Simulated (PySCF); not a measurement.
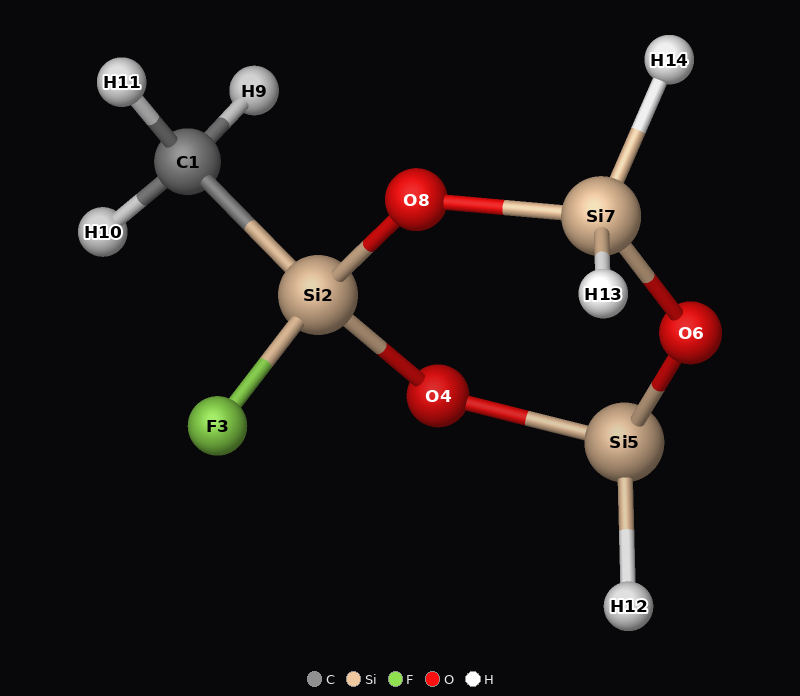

Charge 0, doublet. The geometry was computed by an optimisation with GFN2-xTB. No frequency run is at hand to confirm it as a minimum. Method: UKS B3LYP, pcH-1 on C F H O Si, non-relativistic (PySCF 2.14.0). Fermi-contact and spin-dipolar terms alone, no spin-orbit part.

Which nucleus has the largest dipolar (anisotropic) hyperfine coupling?

29Si at Si5: principal values −141.2, 68.5, 72.8 MHz.

List the isotropic and dipolar parts for the nuclei with the largest dipolar parts, one of each equivalent set.

| atom | isotope | a_iso (MHz) | dipolar part (MHz) |
| --- | --- | --- | --- |
| Si5 | 29Si | −824.8 | −141.2, 68.5, 72.8 |
| O6 | 17O | −50.0 | −22.4, 10.7, 11.7 |
| O4 | 17O | −50.9 | −20.7, 9.9, 10.8 |
| F3 | 19F | 10.2 | −5.8, −5.3, 11.1 |
| H12 | 1H | 244.3 | −6.2, −0.6, 6.8 |
| Si7 | 29Si | −7.2 | −3.1, 1.5, 1.7 |
| Si2 | 29Si | −13.0 | −3.1, 1.4, 1.7 |
| H14 | 1H | −1.3 | −1.2, −1.0, 2.3 |

The geometry is semi-empirical. Around Si such bond lengths and angles can be off by a tenth of an ångström or more and by several degrees, and values that hang on the shape move with them.

The PySCF run behind this (14 atoms in its input) took 2.2 min of wall time on one thread of Arm Neoverse V1, with a peak memory of 1 GiB. The host was shared with other jobs.
